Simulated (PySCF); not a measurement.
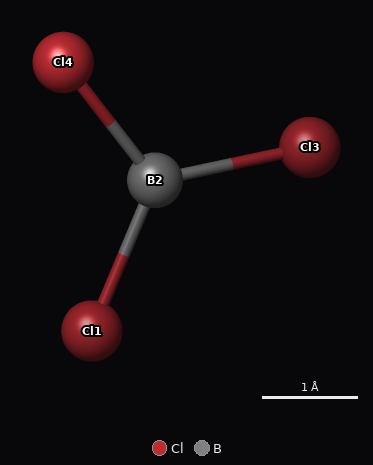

Figure 1. The structure (ball-and-stick view, seen at a tilt; atoms are numbered from 1 in the order of the input).

Single-point calculation, with input and output: BCl3

The run: single-point calculation of BCl3. Method and program: RPA (PBE)/6-311+G**, RKS (PySCF 2.14.0).

The geometry comes from this level: PBE0-D4/def2-TZVP.

Input file (calc.py)
```python
from pyscf import gto, dft
from pyscf.gw.rpa import RPA

mol = gto.Mole()
mol.atom = '''
Cl    -0.487398     0.975930     3.096014
B      0.000000     0.000000    -0.000019
Cl     1.780141    -2.689194    -0.612271
Cl    -1.292762     1.713245    -2.483705
'''
mol.max_memory = 1860
mol.unit = 'bohr'
mol.spin = 0
mol.verbose = 3
mol.basis = '6-311+g**'
mol.charge = 0
mol.build()

ks = dft.RKS(mol)
ks.xc = 'pbe'
ks.conv_tol = 1e-10
ks.grids.level = 5
ks.kernel()
if not ks.converged:
    ks = ks.newton().run(ks.mo_coeff, ks.mo_occ)

rpa = RPA(ks, frozen=16)
rpa.kernel()
e_exx = ks.to_hf().energy_tot(ks.make_rdm1())
energy = e_exx + rpa.e_corr
print('E = %.10f Eh' % energy)
```

Run on 1 thread of Arm Neoverse V2, 24 GiB of memory available, shared host.

Launched with:
```bash
OMP_NUM_THREADS=1 python calc.py
```

The program's output
```
converged SCF energy = -1405.01104862276
E(RPA) = -1404.09335549289  E_corr = -0.804389608257481  E_hf = -1403.28896588463
E = -1404.1016336361 Eh
```

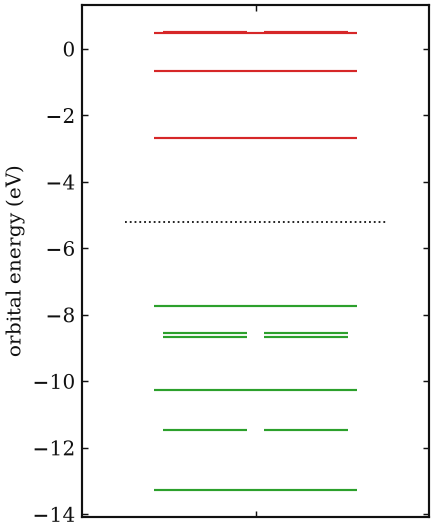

Figure 2. Orbital energies near the frontier (SCF reference); the dotted line parts filled from empty levels, and levels within 0.02 eV of each other stand side by side. Highest filled −7.74 eV, lowest empty −2.67 eV, 5.07 eV apart.

Key numbers

- outcome: converged
- total energy: −1404.101634 hartree
- SCF energy: −1405.011049 hartree
- correlation energy: −0.804390 hartree
- basis functions: 112
- HOMO of the SCF reference: −7.74 eV
- LUMO of the SCF reference: −2.67 eV
- wall time: 17 s
- peak memory: 0.6 GiB
